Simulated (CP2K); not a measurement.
# PBE0/TZV2P-MOLOPT-PBE0-GTH (core potential) run of PbO (SMILES [O][Pb])

Aim: the vertical ionisation energy of PbO at PBE0/TZV2P-MOLOPT-PBE0-GTH (core potential), from 2 runs. 

The results are computed with CP2K 2026.2.

5 further runs of the same task are left out: 5 set aside as unsound or not needed.

## (1) The system as given

PbO has 2 atoms, charge 0, and is taken as a singlet. As SMILES, `[O][Pb]`. Geometry: the measured bond length.

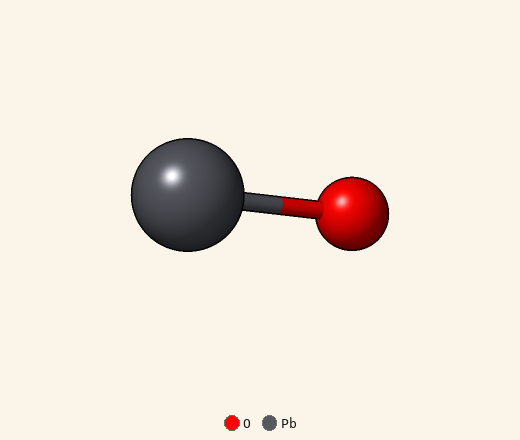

Viewed from a chosen angle; oxygen red, lead dark grey.

## (2) A single-point energy at PBE0/TZV2P-MOLOPT-PBE0-GTH (core potential)

qs.inp reads:

```
&global
  project qs
  run_type ENERGY
  print_level MEDIUM
&end global

&force_eval
  method QUICKSTEP
  &dft
    basis_set_file_name BASIS_MOLOPT_UZH
    basis_set_file_name BASIS_ADMM_UZH
    potential_file_name POTENTIAL_UZH
    &qs
      method GPW
      eps_default 1.0E-10
    &end qs
    &mgrid
      cutoff 400
      rel_cutoff 50
      ngrids 4
    &end mgrid
    ! isolated system
    &poisson
      periodic NONE
      poisson_solver MULTIPOLE
    &end poisson
    &scf
      scf_guess ATOMIC
      eps_scf 1.0E-06
      max_scf 50
      &ot
        minimizer DIIS
        preconditioner FULL_SINGLE_INVERSE
      &end ot
      &outer_scf
        eps_scf 1.0E-06
        max_scf 5
      &end outer_scf
    &end scf
    &xc
      &xc_functional
        &pbe
          scale_x 0.75
          scale_c 1.0
        &end pbe
      &end xc_functional
      &hf
        fraction 0.25
        &screening
          eps_schwarz 1.0E-09
        &end screening
        &memory
          max_memory 1050
        &end memory
      &end hf
    &end xc
    &auxiliary_density_matrix_method
      admm_type ADMMS
      exch_correction_func PBEX
    &end auxiliary_density_matrix_method
    &print
      &moments
        periodic F
        reference COM
        max_moment 1
      &end moments
      &mo_cubes
        nlumo 3
        nhomo -1
        write_cube F
      &end mo_cubes
      &hirshfeld OFF
      &end hirshfeld
    &end print
  &end dft
  ! atoms, cell and kinds
  &subsys
    &cell
      abc 7 7 8.9
      periodic NONE
    &end cell
    &coord
      SCALED T
      O    0.50000000   0.50000000   0.39203298
      Pb   0.50000000   0.50000000   0.60796702
    &end coord
    &kind O
      basis_set ORB TZV2P-MOLOPT-PBE0-GTH-q6
      basis_set AUX_FIT admm-tzp-q6
      potential GTH-PBE0-q6
    &end kind
    &kind Pb
      basis_set ORB TZV2P-MOLOPT-PBE0-GTH-q4
      basis_set AUX_FIT admm-tzp-q4
      potential GTH-PBE0-q4
    &end kind
  &end subsys
&end force_eval
```

The run is started by

```console
$ OMP_NUM_THREADS=1 cp2k.psmp -i qs.inp -o qs.out
```

What it wrote:

```text
CP2K| version string:                                       CP2K version 2026.2
[...]
 GLOBAL| Method name                                                        CP2K
[...]
 GLOBAL| Run type                                                         ENERGY
[...]
 DFT| Spin restricted Kohn-Sham (RKS) calculation                            RKS
 DFT| Multiplicity                                                             1
[...]
 DFT| Charge                                                                   0
[...]
 FUNCTIONAL| PBE:
 QS| Method:                                                                 GPW
[...]
 QS| Density cutoff [a.u.]:                                                200.0
[...]
 QS| Relative density cutoff [a.u.]:                                        25.0
[...]
                             - Atoms:                                          2
[...]
                             - Spherical basis functions:                     58
[...]
 Number of electrons:                                                         10
[...]
     1 OT DIIS     0.80E-01    1.5     0.16238395       -18.8589323231 -1.89E+01
[...]
    27 OT DIIS     0.80E-01    1.1     0.00000065       -19.4605409006 -9.22E-11
  *** SCF run converged in    27 steps ***
[...]
  Overlap energy of the core charge distribution:               0.00000040487512
  Self energy of the core charge distribution:                -48.40071515920359
  Core Hamiltonian energy:                                     12.95336815067986
  Hartree energy:                                              20.32658812677304
  Exchange-correlation energy:                                 -3.36342105653788
  Hartree-Fock Exchange energy:                                -0.97636136715442
  Total energy:                                               -19.46054090056788
[...]
                     Mulliken Population Analysis
 #  Atom  Element  Kind  Atomic population                           Net charge
       1     O        1          6.741482                             -0.741482
       2     Pb       2          3.258518                              0.741482
 # Total charge                             10.000000                 -0.000000
[...]
  Dipole moment [Debye]
    X= -0.1657023E-06 Y= -0.7838260E-05 Z=  0.5167650E+01  Total=      5.1676504
[...]
 HOMO - LUMO gap [eV] :    5.015573
 ENERGY| Total FORCE_EVAL ( QS ) energy [hartree]            -19.460540900567878
[...]
```

Run time: 32 s. Hardware: 1 thread of Arm Neoverse V1, shared host; peak memory 0.51 GiB.

## (3) The doublet cation

gas.inp reads:

```
&GLOBAL
 PROJECT gas
 RUN_TYPE ENERGY
 PRINT_LEVEL MEDIUM
&END GLOBAL

&FORCE_EVAL
 METHOD QUICKSTEP
 &DFT
  BASIS_SET_FILE_NAME BASIS_MOLOPT_UZH
  BASIS_SET_FILE_NAME BASIS_ADMM_UZH
  POTENTIAL_FILE_NAME POTENTIAL_UZH
  CHARGE 1
  MULTIPLICITY 2
  UNRESTRICTED_KOHN_SHAM T
  &QS
   METHOD GPW
   EPS_DEFAULT 1.0E-10
  &END QS
  ! plane-wave cutoff in Ry
  &MGRID
   CUTOFF 400
   REL_CUTOFF 50
   NGRIDS 4
  &END MGRID
  &POISSON
   PERIODIC NONE
   POISSON_SOLVER MULTIPOLE
  &END POISSON
  &SCF
   SCF_GUESS ATOMIC
   EPS_SCF 1.0E-06
   MAX_SCF 50
   &OT ON
    MINIMIZER CG
    PRECONDITIONER FULL_ALL
   &END OT
   &OUTER_SCF
    EPS_SCF 1.0E-06
    MAX_SCF 8
   &END OUTER_SCF
  &END SCF
  ! exchange and correlation
  &XC
   &XC_FUNCTIONAL
    &PBE
     SCALE_X 0.75
     SCALE_C 1.0
    &END PBE
   &END XC_FUNCTIONAL
   ! exact exchange
   &HF
    FRACTION 0.25
    &SCREENING
     EPS_SCHWARZ 1.0E-09
     SCREEN_ON_INITIAL_P F
    &END SCREENING
    &INTERACTION_POTENTIAL
     POTENTIAL_TYPE COULOMB
    &END INTERACTION_POTENTIAL
    &MEMORY
     MAX_MEMORY 1050
    &END MEMORY
   &END HF
  &END XC
  &AUXILIARY_DENSITY_MATRIX_METHOD
   ADMM_TYPE ADMMS
   EXCH_CORRECTION_FUNC PBEX
  &END AUXILIARY_DENSITY_MATRIX_METHOD
  &PRINT
   &MOMENTS
    PERIODIC F
    REFERENCE COM
    MAX_MOMENT 1
   &END MOMENTS
   &MO_CUBES
    NLUMO 3
    NHOMO -1
    WRITE_CUBE F
   &END MO_CUBES
   &HIRSHFELD OFF
   &END HIRSHFELD
  &END PRINT
 &END DFT
 &SUBSYS
  &CELL
   ABC [angstrom] 7 7 8.9
   PERIODIC NONE
  &END CELL
  &COORD
   O      0.000000     0.000000     0.000000
   Pb     0.000000     0.000000     1.921813
  &END COORD
  &TOPOLOGY
   &CENTER_COORDINATES
   &END CENTER_COORDINATES
  &END TOPOLOGY
  &KIND O
   BASIS_SET ORB TZV2P-MOLOPT-PBE0-GTH-q6
   BASIS_SET AUX_FIT admm-tzp-q6
   POTENTIAL GTH-PBE0-q6
  &END KIND
  &KIND Pb
   BASIS_SET ORB TZV2P-MOLOPT-PBE0-GTH-q4
   BASIS_SET AUX_FIT admm-tzp-q4
   POTENTIAL GTH-PBE0-q4
  &END KIND
 &END SUBSYS
&END FORCE_EVAL
```

The run is started by

```console
$ OMP_NUM_THREADS=1 cp2k.psmp gas.inp > gas.out
```

What it wrote:

```text
CP2K| version string:                                       CP2K version 2026.2
[...]
 GLOBAL| Method name                                                        CP2K
[...]
 GLOBAL| Run type                                                         ENERGY
[...]
 DFT| Spin unrestricted (spin-polarized) Kohn-Sham calculation               UKS
 DFT| Multiplicity                                                             2
[...]
 DFT| Charge                                                                   1
[...]
 FUNCTIONAL| PBE:
 QS| Method:                                                                 GPW
[...]
 QS| Density cutoff [a.u.]:                                                200.0
[...]
 QS| Relative density cutoff [a.u.]:                                        25.0
[...]
                             - Atoms:                                          2
[...]
                             - Spherical basis functions:                     58
[...]
 Number of electrons:                                                          5
[...]
     1 OT CG       0.15E+00    3.2     0.08921779       -18.5632528358 -1.86E+01
[...]
    39 OT CG       0.54E+00    2.9     0.00000092       -19.1367901116 -2.24E-10
  *** SCF run converged in    39 steps ***
[...]
  Overlap energy of the core charge distribution:               0.00000040487483
  Self energy of the core charge distribution:                -48.40071515920359
  Core Hamiltonian energy:                                     12.89469381495700
  Hartree energy:                                              20.51482547364336
  Exchange-correlation energy:                                 -3.19831886754985
  Hartree-Fock Exchange energy:                                -0.94727577831108
  Total energy:                                               -19.13679011158934
[...]
                     Mulliken Population Analysis
 #  Atom  Element  Kind  Atomic population (alpha,beta) Net charge  Spin moment
       1     O        1         3.674627     2.674211    -0.348837     1.000416
       2     Pb       2         1.325373     1.325789     1.348837    -0.000416
 # Total charge and spin        5.000000     4.000000     1.000000     1.000000
[...]
  Dipole moment [Debye]
    X=  0.2717050E-04 Y= -0.1422498E-04 Z=  0.2314918E+01  Total=      2.3149181
[...]
 WARNING : did not converge in ot_eigensolver
 number of iterations          299  exceeded maximum
 current gradient / target gradient   1.1702581325991494E-005  /    1.0000000000000001E-005
[...]
 HOMO - LUMO gap [eV] :    3.844403
 ENERGY| Total FORCE_EVAL ( QS ) energy [hartree]            -19.136790111589338
[...]
```

Run time: 7.5 min. Hardware: 1 thread of Arm Neoverse V1, shared host; peak memory 0.65 GiB.

## (4) Results

At PBE0/TZV2P-MOLOPT-PBE0-GTH (core potential):

| quantity | value |
| --- | --- |
| singlet PbO: total energy | -19.46054 Eh |
| singlet PbO: dipole moment | 5.17 D |
| singlet PbO: HOMO energy | -7.12 eV |
| singlet PbO: LUMO energy | -2.11 eV |
| singlet PbO: HOMO–LUMO gap | 5.02 eV |
| doublet cation: total energy | -19.13679 Eh |
| doublet cation: HOMO energy (highest over α and β) | -14.71 eV |
| doublet cation: LUMO energy (lowest over α and β) | -10.86 eV |
| doublet cation: ⟨S²⟩ | 0.757 |
| vertical ionisation energy (to the doublet cation) | 8.810 eV |

What this shows: The vertical ionisation energy comes to 8.81 eV (850 kJ/mol). −ε(HOMO) before ionisation, 7.12 eV, is 1.69 eV below this ionisation energy.
